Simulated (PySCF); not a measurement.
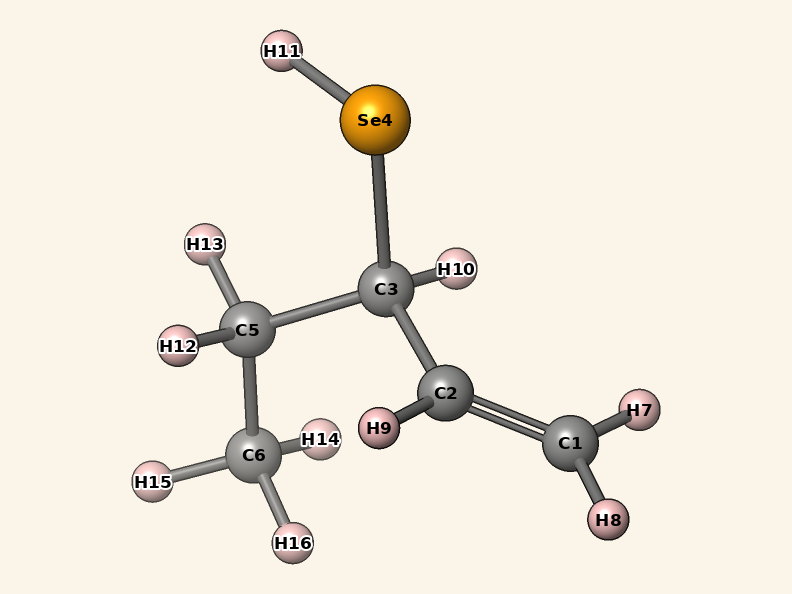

Distant atoms are faded towards the background colour. The geometry was computed by an optimisation with PBE0-D3(BJ)/def2-SVP. No frequency run is at hand to confirm it as a minimum.

Q: Find the stereocentres and stereogenic double bonds.

A: Centres: C3.

Q: Assign CIP descriptors.

A: C3: R (priorities Se4 > C2 > C5 > H10).

Q: Write the isomeric SMILES.

A: C=C[C@H]([SeH])CC

Cost: the PBE0-D3(BJ)/def2-SVP geometry optimisation behind this (16 atoms in its input) took 1.8 min of wall time on one thread (processor not recorded).
